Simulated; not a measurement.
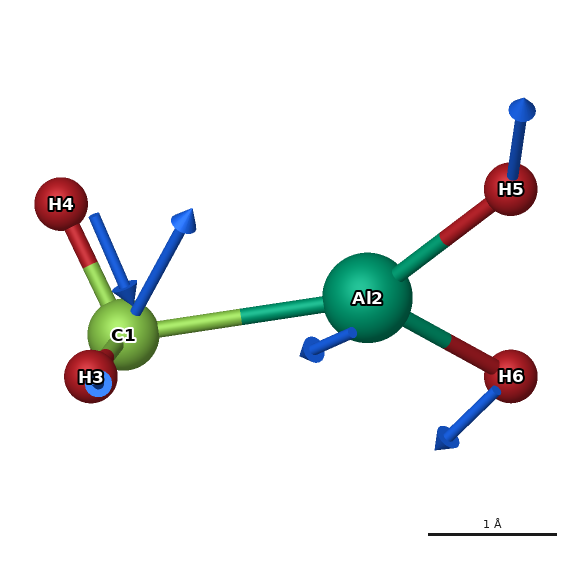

Arrows show the forces on the atoms, 2 Å of arrow for 1 eV/Å; forces under a tenth of the largest aren't drawn. State: charge −1, singlet. Level of theory: PBE-D4/def2-TZVPPD.

Which bond do the forces act along most?

Answer. Al2–H5, now 1.638 Å: the forces push its atoms apart, so a first step downhill lengthens it.

List the force components in the frame of the picture (x right, y up, z towards the viewer), in eV/Å.

```tsv
atom	Fx	Fy	Fz
C1	0.22	0.41	0.36
Al2	−0.21	−0.09	−0.25
H3	0.03	−0.03	−0.23
H4	0.16	−0.36	−0.11
H5	0.04	0.31	0.46
H6	−0.24	−0.24	−0.23
```

The PBE-D4/def2-TZVPPD run behind this (6 atoms in its input) took 0.75 s of wall time on 4 threads (processor not recorded). The program was a development build.
